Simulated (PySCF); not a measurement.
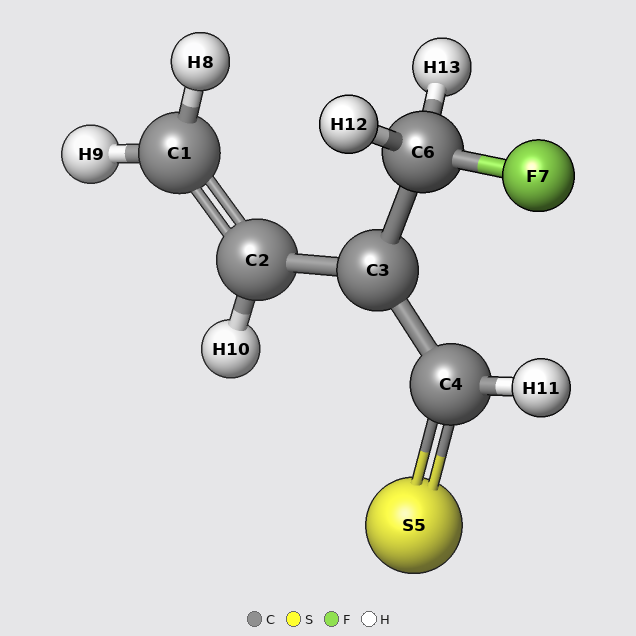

The species is neutral and a spin doublet. Computed geometry: GFN2-xTB optimisation. No frequency run is at hand to confirm it as a minimum. Method: UKS B3LYP, pcH-1 on C F H S, non-relativistic (PySCF 2.14.0). The run warned: orbitally degenerate or nearly so: second-order g, spin-orbit hyperfine and D do not apply. Fermi-contact and spin-dipolar terms alone, no spin-orbit part.

> Which nucleus has the largest dipolar (anisotropic) hyperfine coupling?

33S at S5: principal values −57.2, −56.4, 113.6 MHz.

List the isotropic and dipolar parts for the nuclei with the largest dipolar parts, one of each equivalent set.

| atom | isotope | a_iso (MHz) | dipolar part (MHz) |
| --- | --- | --- | --- |
| S5 | 33S | 13.2 | −57.2, −56.4, 113.6 |
| C3 | 13C | 36.8 | −33.8, −32.7, 66.5 |
| C1 | 13C | 21.5 | −20.5, −19.7, 40.3 |
| C4 | 13C | −30.5 | −17.0, 6.5, 10.6 |
| C2 | 13C | −25.7 | −16.3, 6.5, 9.9 |
| H9 | 1H | −17.3 | −9.7, −0.7, 10.3 |
| H8 | 1H | −16.4 | −8.2, −1.0, 9.2 |
| H10 | 1H | 7.1 | −3.7, −3.0, 6.7 |

Run time: the PySCF run behind this (13 atoms in its input) took 82 s (wall time) on one thread of Arm Neoverse N1, with a peak memory of 0.88 GiB. The host was shared with other jobs, which can slow a run.
